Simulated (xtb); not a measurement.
**Run report: BSiHSOF₂ (charge +1), geometry relaxation (part 4 of 4)**

Continued. System: BSiHSOF₂, charge +1, multiplicity 2. Method: GFN2-xTB (xtb 6.7.1). The starting geometry was optimised with GFN2-xTB. The settings are looser than a standard set-up, so the numbers are not reference values.

Geometry of the input (Å):
```
F  0.2479  -1.8007  1.6589
Si -0.1194  -1.1262  0.2596
F  0.0462  -2.3628  -0.7358
O  1.2967  -0.0868  -0.1020
B  0.2110  0.6640  -0.1806
S  -0.1490  2.3568  -0.5390
H  -1.4722  2.2878  -0.4069
```

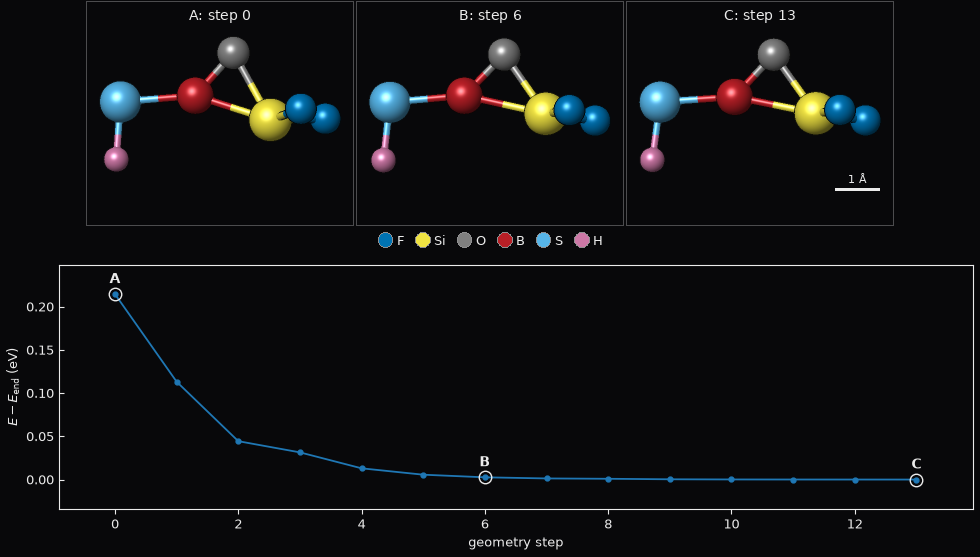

*Frames of the relaxation (ball-and-stick view, seen at a tilt) above the curves, on which the letters mark them (steps are counted from 0).*

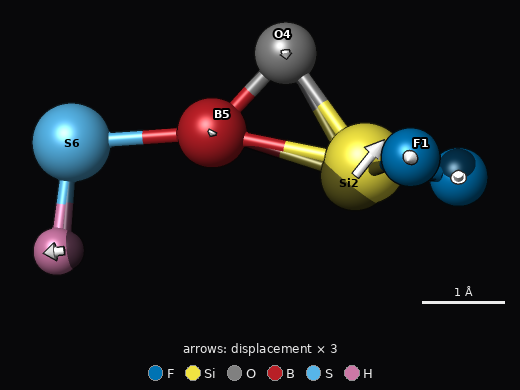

*Start (faint) and end (solid) with the displacements as white arrows, magnified 3 times (ball-and-stick view, seen at a tilt). The two geometries are laid on each other by the best rigid fit.*

Over 13 geometry steps the energy falls by 0.214 eV. The largest move after the best rigid fit is that of Si2, 0.20 Å. Largest moves by element: Si 0.20 Å, H 0.09 Å, F 0.07 Å, O 0.04 Å, B 0.03 Å, S 0.01 Å. Distances before and after: Si2–O4 1.793 → 1.695 Å, Si2–B5 1.873 → 1.961 Å, F1–Si2 1.596 → 1.563 Å, S6–H7 1.332 → 1.345 Å. Among the angles that change: F1–Si2–F3 101.3° → 112.1°, Si2–O4–B5 72.1° → 79.9°, Si2–B5–O4 65.7° → 58.3°. (Atoms are counted from 1 in the order of the input.)

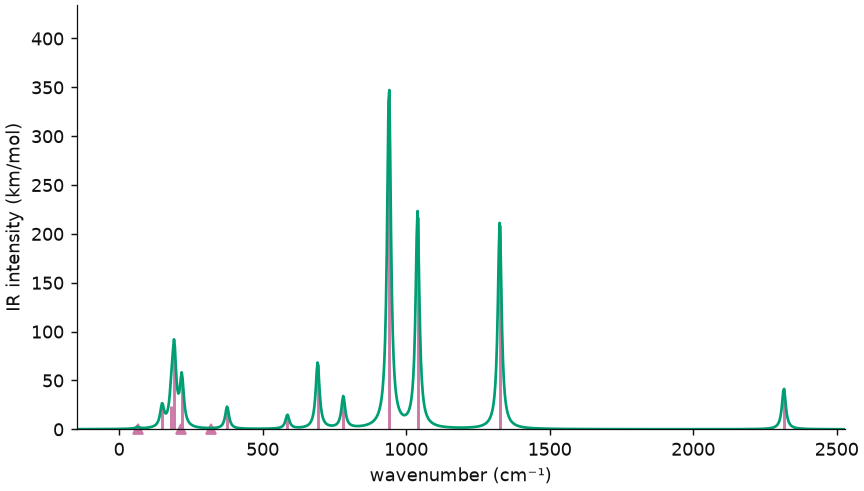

*Harmonic infrared spectrum, unscaled: sticks (degenerate modes added up, dark ones marked on the axis) with a Lorentzian envelope of 16 cm⁻¹ full width, scaled to the tallest stick.*

15 modes from 64 to 2316 cm⁻¹, none imaginary. The strongest line is at 940 cm⁻¹ (347 km/mol). All modes, in cm⁻¹ (km/mol): 64 (1.7), 150 (22), 182 (24), 192 (76), 217 (1.1), 219 (48), 319 (0.0), 376 (22), 586 (14.1), 692 (67), 781 (32), 940 (347), 1040 (218), 1326 (209), 2316 (41).

**Key numbers**

| quantity | value |
| --- | --- |
| outcome | converged |
| electrons treated | 33 |
| total energy | −19.903968 hartree |
| dispersion energy | −0.004077 hartree |
| basis functions | 37 |
| zero-point energy | 0.021418 hartree |
| wavenumbers, lowest and highest | 64 and 2316 cm⁻¹ |
| peak memory | 0.071 GiB |

**Remarks**

Settings noted for this run: method = gfn2-xtb; task = optfreq; x = {"etemp": 5000, "hlow": 0.05}; geo = {"prev": 1}; partner = cation; opt_level = tight. These settings are looser than, or depart from, a standard set-up, so the numbers are not reference values for this system.

Run time: the xtb run behind this (7 atoms in its input) took 0.27 s on one thread of Arm Neoverse V1. Command: `xtb geo.gen --chrg 1 -u 1 --input detailed.inp --ohess tight | tee out.txt`. The host was shared with other jobs, which can slow a run.
